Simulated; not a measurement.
**A hypothetical structure for Sr3Al**

This structure for Sr3Al is made up. Its elements were placed in a known structure type with a cell scaled to their sizes. What cell does the guess relax to, and how far off was it?

Calculated with an electronic-structure code; DFT, PBE, plane-wave PAW, files of the set soft_1, scalar-relativistic, no spin, cell and ions relaxed at zero pressure; PAW set soft_1, in the first sound run; inputs show where later runs differ.

## (1) Set-up

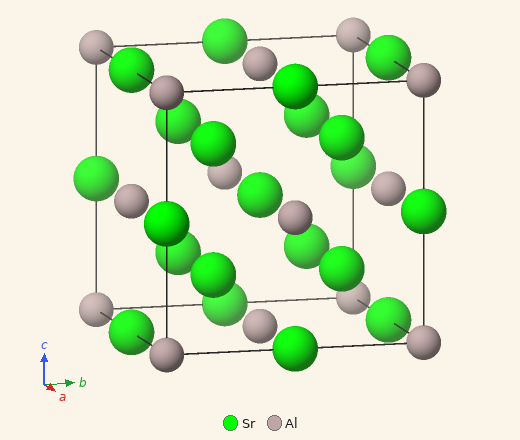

The starting structure, seen slightly off an axis (strontium green, aluminium light grey). This picture shows the conventional cell, with its axes. Some periodic images of atoms are drawn too.

## (2) Relaxation of the guess

The guessed cell has no reason to be at equilibrium. It is relaxed with the atoms, within the space group of the guess.

File input.yaml:

```yaml
crystal:
  lattice:
    - [0.0, 4.2605, 4.2605]
    - [4.2605, 0.0, 4.2605]
    - [4.2605, 4.2605, 0.0]
  atoms:
    - { symbol: Sr, position: [0.75, 0.75, 0.75] }
    - { symbol: Sr, position: [0.5, 0.5, 0.5] }
    - { symbol: Sr, position: [0.25, 0.25, 0.25] }
    - { symbol: Al, position: [0.0, 0.0, 0.0] }
kpoints:
  mp_grid: { grid: [6, 6, 6] }
scf:
  occupations: { method: fermi_dirac, width: 0.05 }
hamiltonian:
  xc: pbe
  pseudopotentials: { kind: paw, paw: { folder: soft_1 } }
relax:
  f_tol: 0.015
  max_steps: 70
  cell: {}
output:
  forces: true
  stress: true
```

Launch:

```sh
$ dft run input.yaml --threads 4 --pin off --max-ram 8192MiB --backend cpu --events-out ev --progress --plain --runs-dir out
```

Numbers of over 12 decimals in the logs are rounded to 6 here.

The log of the run:

```text
Engine: dft, x86_64-unknown-linux-gnu
Pseudopotentials: kind: paw
Pseudopotential: Sr, paw, valence charge 10, recommended cutoff 420 eV (normal), soft_1/Sr.paw
Pseudopotential: Al, paw, valence charge 3, recommended cutoff 420 eV (normal), soft_1/Al.paw
Functional definition: PBE
  parameter kappa = 0.804
  parameter beta = 0.066725
  exchange = pbe_x(kappa = kappa, mu = beta*pi^2/3)
  correlation = pbe_c(beta = beta)
Crystal: 4 atoms, lattice volume = 154.672 Å³
Basis set: ecut = 420 eV, 2975 PW (Γ), exchange–correlation on 90×90×90 points (8 copies of the dense FFT grid, shifted against one another)
Bands: 21, of which v1, the nominal top of the filled ones, is band 17 counted from 1 (16 counted from 0)
Symmetry: 48 space group operations
Space group: Fm-3m (ITA 225), of the structure as read, at distance tolerance 5.4e-5 Å
k-points: 16 of 216
Non-local potential: Sr, projectors of the file, l = 0: 3, l = 1: 2, l = 2: 2
Non-local potential: Al, projectors of the file, l = 0: 2, l = 1: 2, l = 2: 1
PAW form: soft (Blöchl's): semilocal exchange-correlation on the pseudo side does not see the compensation charge
PAW one-centre angular grid: Sr, 110 points (default); XC on 64 Gauss nodes
PAW one-centre angular grid: Al, 110 points (default); XC on 64 Gauss nodes
Initial density: superposition of atomic densities (chi_scale 0.1, normalization cell, long waves kept (reshape's long-wave potential 0.00 eV rms))
Initial wavefunctions: pseudopotential atomic-orbital guess
Functional: x = pbe(κ = 0.804, μ = 0.219515), c = pbe(β = 0.066725)
SCF iter   1: F=—  HF=-11169.987163 eV  |F-HF|=—  |Δ(HF+E_count)|=         —  Δρ=1.13e-2  dr2=3.23e-1  ethr=3.10e-3  ⟨swp⟩=10.1  Hψ=2184  notcnv=0
preconditioner: auto → Kerker (q_TF=auto, 2.109 Å⁻¹)  [metal: Δε(μ)=0.048 eV  Ē_g=2.902 eV  σ=0.050 eV  W_gap=0.23  n_scr=26 (ndim 8)  ℏωp=9.0 eV  f_vac=0.000  D(μ)=2.72/eV (n_scr^D=14)]
SCF iter   2: F=—  HF=-11169.983627 eV  |F-HF|=—  |Δ(HF+E_count)|=   3.54e-3  Δρ=7.73e-3  dr2=1.61e-1  ethr=9.78e-4  ⟨swp⟩=1.4  Hψ=473  notcnv=0
SCF iter   3: F=—  HF=-11169.971738 eV  |F-HF|=—  |Δ(HF+E_count)|=   1.19e-2  Δρ=1.21e-3  dr2=3.48e-3  ethr=4.89e-4  ⟨swp⟩=3.1  Hψ=511  notcnv=0
SCF iter   4: F=—  HF=-11169.971986 eV  |F-HF|=—  |Δ(HF+E_count)|=   2.48e-4  Δρ=1.73e-4  dr2=3.35e-5  ethr=1.06e-5  ⟨swp⟩=2.1  Hψ=424  notcnv=0
SCF iter   5: F=—  HF=-11169.972148 eV  |F-HF|=—  |Δ(HF+E_count)|=   1.62e-4  Δρ=7.98e-5  dr2=5.99e-6  ethr=1.01e-7  ⟨swp⟩=2.9  Hψ=767  notcnv=0
SCF iter   6: F=—  HF=-11169.972150 eV  |F-HF|=—  |Δ(HF+E_count)|=   1.96e-6  Δρ=1.79e-5  dr2=4.11e-7  ethr=1.82e-8  ⟨swp⟩=2.8  Hψ=613  notcnv=0
SCF iter   7: F=-11169.972150 eV  HF=-11169.972150 eV  |F-HF|=2.62e-8  |Δ(HF+E_count)|=   2.56e-8  Δρ=4.59e-6  dr2=5.65e-8  ethr=3.03e-10  ⟨swp⟩=6.0  Hψ=1319  notcnv=0
SCF 1 converged in 7 iterations: F = -11169.972150 eV  dr2 = 5.65e-8
  greatest PAW one-centre occupation: 0.988 electrons in one spin orbital (limit 2), on the Sr atom at site 1 (counted from 0), in its partial waves of l = 0
relax step   1: F+E_penalty+E_count = -11169.97214984 eV  Δ(F+E_penalty+E_count) = +0.000e0 eV  max|allowed force component| = 6.939e-17 eV/Å  Δτ_max = 0.0000 Å  P = -0.035 GPa  Ω = 154.672 Å³  (7 SCF iters, dr2 threshold 1.00e-7 eV, accepted)
Initial density: handed on by an earlier stage of this run
Initial wavefunctions: pseudopotential atomic-orbital guess (no wavefunctions were taken with the density)
iter 1 solved again at ethr=2.21e-7 eV; its pass at ethr=3.10e-3 eV (dr2=7.30e-5 eV) is discarded
SCF iter   1: F=—  HF=-11169.972057 eV  |F-HF|=—  |Δ(HF+E_count)|=         —  Δρ=4.52e-6  dr2=5.35e-8  ethr=2.21e-7  ⟨swp⟩=5.1  Hψ=3638  notcnv=0
eigensolver tolerance schedule: the retry pair's looser diagonalisation over-reported the residual by 1362.78 of it (diagonalisation noise at 0.11 of the residual, at the tolerance the schedule requests for it); recorded, not acted on — ethr = c·dr2/N_el stays at c = 1.0e-1
preconditioner: auto → Kerker (q_TF=auto, 2.109 Å⁻¹)  [metal: Δε(μ)=0.035 eV  Ē_g=2.841 eV  σ=0.050 eV  W_gap=0.17  n_scr=26 (ndim 8)  ℏωp=9.0 eV  f_vac=0.000  D(μ)=3.07/eV (n_scr^D=14)]
SCF iter   2: F=—  HF=-11169.972150 eV  |F-HF|=—  |Δ(HF+E_count)|=   9.33e-5  Δρ=3.02e-6  dr2=2.94e-8  ethr=1.62e-10  ⟨swp⟩=2.9  Hψ=683  notcnv=0
SCF iter   3: F=—  HF=-11169.972150 eV  |F-HF|=—  |Δ(HF+E_count)|=   6.73e-9  Δρ=8.63e-7  dr2=8.55e-10  ethr=8.90e-11  ⟨swp⟩=2.2  Hψ=436  notcnv=0
SCF iter   4: F=—  HF=-11169.972150 eV  |F-HF|=—  |Δ(HF+E_count)|=  1.27e-11  Δρ=2.69e-7  dr2=1.26e-10  ethr=2.59e-12  ⟨swp⟩=3.1  Hψ=563  notcnv=0
SCF iter   5: F=-11169.972150 eV  HF=-11169.972150 eV  |F-HF|=7.28e-12  |Δ(HF+E_count)|=  1.82e-11  Δρ=5.81e-8  dr2=9.06e-12  ethr=1.00e-12  ⟨swp⟩=5.9  Hψ=1310  notcnv=0
SCF 2 converged in 5 iterations: F = -11169.972150 eV  dr2 = 9.06e-12
relax step   2: F+E_penalty+E_count = -11169.97214985 eV  Δ(F+E_penalty+E_count) = -1.384e-8 eV  max|allowed force component| = 7.401e-17 eV/Å  Δτ_max = 0.0000 Å  P = -0.035 GPa  Ω = 154.672 Å³  stress off target by 3.46e-2 GPa  SCF on the basis re-selected at this cell (its energy is not comparable with the rows above)  (5 SCF iters)
basis re-selected at this cell: Δ(F+E_penalty+E_count) = -1.384e-8 eV, ΔP = +0.000 GPa vs the last step (what re-selecting the basis moved, of the pressure what is left beyond the Pulay correction that the steps carried, after the strain that the cell walked since its last selection, with what the two solves' SCF thresholds leave and, on support functions, any second-order correction that the steps lacked; it is no m [...]
SCF converged after 5 iterations
Free energy (F): -11169.972150 eV
Harris-Foulkes:  -11169.972150 eV  (|F-HF|=7.28e-12)
Internal energy: -11169.946452 eV  (E = F + TS)
E sigma→0 (E₀):  -11169.959301 eV
Entropy (-TS):   -0.025698 eV (-6.425 meV/atom)
Fermi energy:    6.390023 eV
--- Per-component energies (eV) ---
  E_band       = -352.442309
  E_kinetic    = 712.553839
  E_local      = -2254.722788  (includes V_loc(G=0)·N_el)
  E_nonlocal   = 710.171963
  E_hartree    = 549.554549
  E_xc         = -558.751730
  E_vxc        = -489.585419  (∫ρ·V_xc dr)
  E_paw        = -8539.941760  (= ΣΔE_a)
  E_vpaw       = -129.969001  (= ΣTr[D̂ρ^β])
  E_aug_tail   = -0.000045  (compensation charges beyond the density's cutoff)
  E_ewald      = -1788.810480
  E_smearing   = -0.025698  (= −TS)
  E_closure    = 0.000000  (closes the sum)
  Σ components = -11169.972150   (vs F -11169.972150, Δ=0.00e0)
--- Forces (eV/Å), atoms counted from 1 ---
  atom   1  Sr    -0.00000000     0.00000000     0.00000000
  atom   2  Sr    -0.00000000    -0.00000000    -0.00000000
  atom   3  Sr    -0.00000000    -0.00000000    -0.00000000
  atom   4  Al    -0.00000000     0.00000000     0.00000000
  max |Σ_I F_I| component: 2.22e-16 eV/Å
--- Stress (GPa, compression-positive) ---
       -0.034639       0.000000      -0.000000
        0.000000      -0.034639      -0.000000
       -0.000000       0.000000      -0.034639
  P = ⅓ Tr σ = -0.0346 GPa (-0.346 kbar)
--- Relaxed structure (1 steps of the walk, 1 accepted, 1 SCFs on fresh bases) ---
  F+E_penalty+E_count = -11169.97214985 eV   max|allowed force component| = 7.401e-17 eV/Å   (the final SCF, on the basis selected at the relaxed cell)
  cell:  # Å, volume = 154.6720 Å³
    - [0.0, 4.2605, 4.2605]
    - [4.2605, 0.0, 4.2605]
    - [4.2605, 4.2605, 0.0]
  atoms:
    - { symbol: Sr, position: [0.75, 0.75, 0.75] }
    - { symbol: Sr, position: [0.5, 0.5, 0.5] }
    - { symbol: Sr, position: [0.25, 0.25, 0.25] }
    - { symbol: Al, position: [0.0, 0.0, 0.0] }
```

It took 1.4 s on 4 threads of Intel Xeon 6975P-C (Granite Rapids), shared host; peak memory 0.51 GiB.

Little changed from the start: no atom moved by 0.005 Å and no cell edge by 0.1 %.

This step gave:

```
free energy             : -11169.9721 eV
energy at zero smearing : -11169.9593 eV
smearing term TS        : 0.02570 eV
Fermi energy            : 6.390 eV
electrons               : 33
symmetry operations     : 48
pressure                : -0.03464 GPa
```

Shortest distances by pair of elements, guess and relaxed (not always the same contact):

| pair | guess (Å) | relaxed (Å) |
| --- | --- | --- |
| Sr–Sr | 3.690 | 3.690 |
| Al–Sr | 3.690 | 3.690 |

## (3) Electronic structure of the relaxed cell

With the geometry fixed, one more self-consistent run, with a narrower smearing and the mesh shown in its input, gives the bands, and its pressure, and its forces where symmetry allows any, show how far the geometry depends on these settings.

This step: DFT, PBE, plane-wave PAW, files of the set soft_1, scalar-relativistic, no spin, bands and density of states at the relaxed cell; PAW set soft_1.

input.yaml, the sections that differ from step 2:

```yaml
kpoints:
  mp_grid: { grid: [6, 6, 6] }
  band_path:
    path:
      - [[0.0, 0.0, 0.0], [0.5, 0.0, 0.5], [0.5, 0.25, 0.75], [0.375, 0.375, 0.75], [0.0, 0.0, 0.0], [0.5, 0.5, 0.5], [0.625, 0.25, 0.625], [0.5, 0.25, 0.75], [0.5, 0.5, 0.5], [0.375, 0.375, 0.75]]
      - [[0.625, 0.25, 0.625], [0.5, 0.0, 0.5]]
    npoints: 8
scf:
  occupations: { method: fermi_dirac, width: 0.03 }
  n_extra_bands: 8
output:
  forces: true
  stress: true
  write_bands: true
  dos: { projected: true }
  write_density: true
  write_potential: true
  elf: true
  volumetric_format: npy
# crystal, hamiltonian: as in step 2
# relax: removed
```

The log of the run:

```text
[...]
Crystal: 4 atoms, lattice volume = 154.672 Å³
Basis set: ecut = 420 eV, 2975 PW (Γ), exchange–correlation on 90×90×90 points (8 copies of the dense FFT grid, shifted against one another)
Bands: 25, of which v1, the nominal top of the filled ones, is band 17 counted from 1 (16 counted from 0)
[... 1 set-up line left out ...]
[...]
k-points: 16 of 216
[...]
SCF iter   1: F=—  HF=-11169.980726 eV  |F-HF|=—  |Δ(HF+E_count)|=         —  Δρ=1.13e-2  dr2=3.27e-1  ethr=3.10e-3  ⟨swp⟩=13.0  Hψ=2851  notcnv=0
[...]
SCF iter   7: F=-11169.963968 eV  HF=-11169.963968 eV  |F-HF|=2.59e-8  |Δ(HF+E_count)|=   3.46e-8  Δρ=4.00e-6  dr2=5.17e-8  ethr=3.03e-10  ⟨swp⟩=19.3  Hψ=3381  notcnv=0
SCF 1 converged in 7 iterations: F = -11169.963968 eV  dr2 = 5.17e-8
[...]
NSCF: frozen V_eff on 82 k-points
SCF converged after 7 iterations
Free energy (F): -11169.963968 eV
[...]
Internal energy: -11169.954902 eV  (E = F + TS)
E sigma→0 (E₀):  -11169.959435 eV
Entropy (-TS):   -0.009066 eV (-2.266 meV/atom)
Fermi energy:    6.399280 eV
[...]
--- Stress (GPa, compression-positive) ---
       -0.066053       0.000000      -0.000000
        0.000000      -0.066053      -0.000000
        0.000000       0.000000      -0.066053
  P = ⅓ Tr σ = -0.0661 GPa (-0.661 kbar)
--- Band table (eV; the first three rows and the last of 16) ---
  k-point 0: bands = [... 13 lower, 5.8472, 5.8472, 5.8472, 6.3548, 6.3548, 6.4938, 7.4946, 7.4946, ... 4 higher]
  k-point 1: bands = [... 13 lower, 5.0635, 5.7477, 5.7477, 6.6401, 6.6401, 7.1451, 7.4850, 7.4850, ... 4 higher]
  k-point 2: bands = [... 13 lower, 4.2520, 5.6766, 5.6766, 6.8245, 7.1361, 7.1361, 7.5052, 7.5052, ... 4 higher]
  k-point 15: bands = [... 13 lower, 4.4388, 5.0431, 5.2105, 6.2931, 6.8965, 7.4786, 7.9250, 8.0825, ... 4 higher]
```

The job ended after 1.9 s (4 threads; peak memory 0.54 GiB; 6.4 s of CPU time).

In the SCF lines HF is the Harris–Foulkes energy and dr2 the Hartree energy of the density residual, in eV; the loop may stop once dr2 is under the threshold and the program's other checks hold. Hψ counts applications of the Hamiltonian.

This step gave:

| Item | Value |
| --- | --- |
| free energy | -11169.9640 eV |
| energy at zero smearing | -11169.9594 eV |
| smearing term TS | 0.009066 eV |
| Fermi energy | 6.399 eV |
| pressure | -0.06605 GPa |

From bands.tsv, the bands that come nearest the Fermi level along the path, at its corners, in eV from the Fermi level:

```tsv
point	band 14	band 15	band 16	band 17	band 18	band 19	band 20	band 21
Γ	-0.55	-0.55	-0.55	-0.04	-0.04	0.09	1.10	1.10
X	-2.19	-0.98	-0.68	-0.27	-0.27	1.39	1.44	1.44
W	-1.70	-1.70	-1.25	-0.06	0.86	0.86	1.56	1.61
K	-1.93	-1.68	-0.59	-0.47	0.68	1.07	1.59	1.61
Γ	-0.55	-0.55	-0.55	-0.04	-0.04	0.09	1.10	1.10
L	-2.56	-0.73	-0.73	0.71	0.75	1.04	1.04	1.11
U	-1.93	-1.68	-0.59	-0.47	0.68	1.07	1.59	1.61
W	-1.70	-1.70	-1.25	-0.06	0.86	0.86	1.56	1.61
L	-2.56	-0.73	-0.73	0.71	0.75	1.04	1.04	1.11
K	-1.93	-1.68	-0.59	-0.47	0.68	1.07	1.59	1.61
U	-1.93	-1.68	-0.59	-0.47	0.68	1.07	1.59	1.61
X	-2.19	-0.98	-0.68	-0.27	-0.27	1.39	1.44	1.44
```

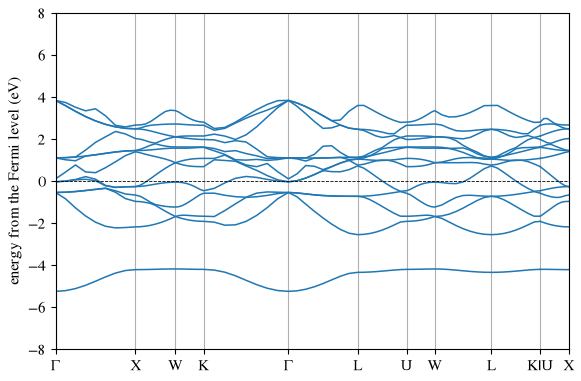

Bands along the path. 12 bands lie wholly below the window drawn.

States per cell as run, both spins, in windows of 1 eV, from dos.tsv (zero at the Fermi level):

```
from  to  total
  -8  -7   0.00
  -7  -6   0.00
  -6  -5   0.07
  -5  -4   1.93
  -4  -3   0.00
  -3  -2   1.61
  -2  -1   1.62
  -1   0   3.80
   0   1   4.37
   1   2   6.20
```

A further 24.0 states lie below the table's range.

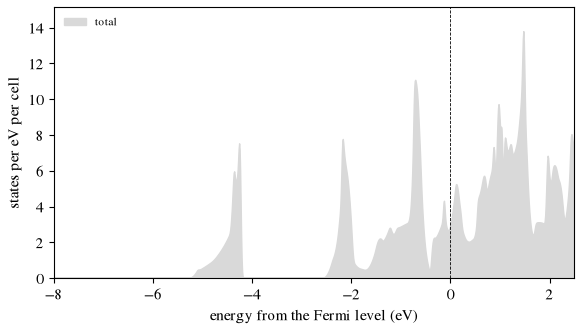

Total density of states, smoothed over about 0.04 eV.

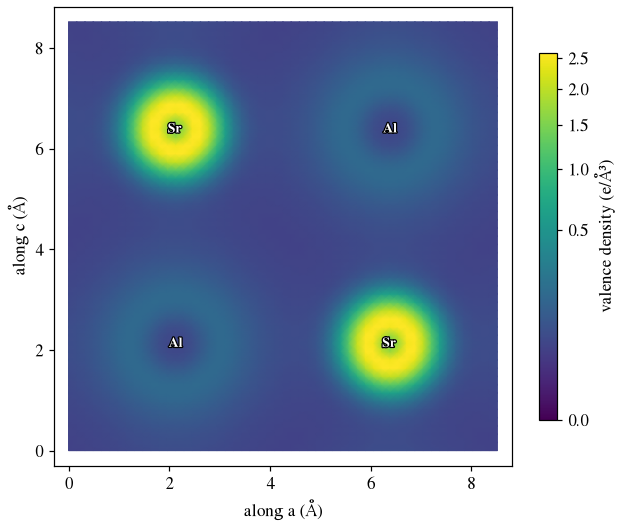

Valence density in the ac plane of the conventional cell at fractional y = 0.000, with atoms of Sr and Al within 0.2 Å of it. It is the smooth field of the valence electrons, not physical close to the nuclei. The map starts off the cell's origin, so that atoms lie inside it. The colour scale is stretched toward low values.

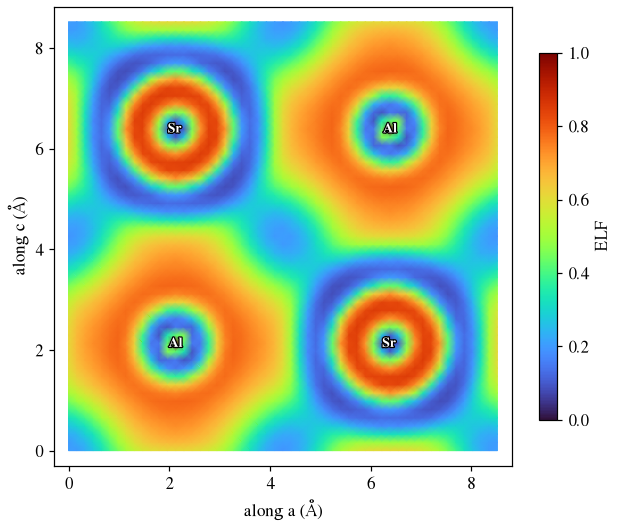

ELF in the ac plane of the conventional cell at fractional y = 0.000, with atoms of Sr and Al within 0.2 Å of it. It is the smooth field of the valence electrons, not physical close to the nuclei. The map starts off the cell's origin, so that atoms lie inside it.

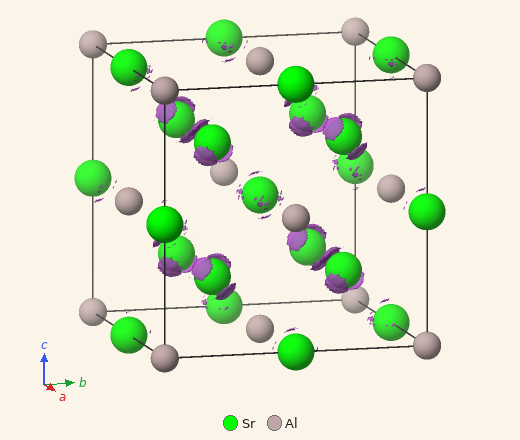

Surface of ELF = 0.85.

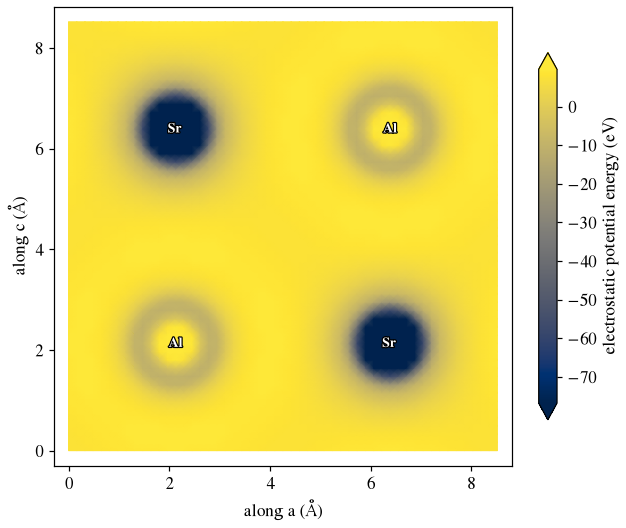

Electrostatic potential energy in the ac plane of the conventional cell at fractional y = 0.000, with atoms of Sr and Al within 0.2 Å of it. With pseudopotentials it is smooth inside the atoms' cores, unlike the true potential. The map starts off the cell's origin, so that atoms lie inside it.

## (4) Summary of results

* space group, relaxed: Fm-3m
* conventional cell: a = 8.521, b = 8.521, c = 8.521 Å; α = 90.0°, β = 90.0°, γ = 90.0°
* volume per atom: 38.67 Å³ (guess 38.67)

What this shows: Sr3Al relaxes to Fm-3m with a = 8.521, b = 8.521 and c = 8.521 Å. The guessed volume was near the relaxed one. The space group Fm-3m was held in the relaxation, so the end point is a stationary structure within it and may be a saddle against distortions or other arrangements. Bands cross the Fermi level, so it is a metal or semimetal at this level. The electron count is odd, which forces that without spin polarisation or a larger cell. On the 6×6×6 mesh with the narrower smearing (relaxed on 6×6×6) the forces vanish, as symmetry may demand, and the largest stress component is 0.066 GPa, against the relaxation's thresholds of 0.015 eV/Å and 0.05 GPa. The cutoff wasn't tested. No dispersion term is used, so weakly bound directions may come out too long. Nothing here tests whether the compound is stable against decomposition.

[Logs are printed without paths, hosts, clocks, repeated set-up lines and the standing remarks that a program may print on its own settings, such as how far it seeks lower states.]

[Hosts, paths, dates, database ids (printed as entryN), source tags and the programs' standing remarks are cut or masked in the printed files.]
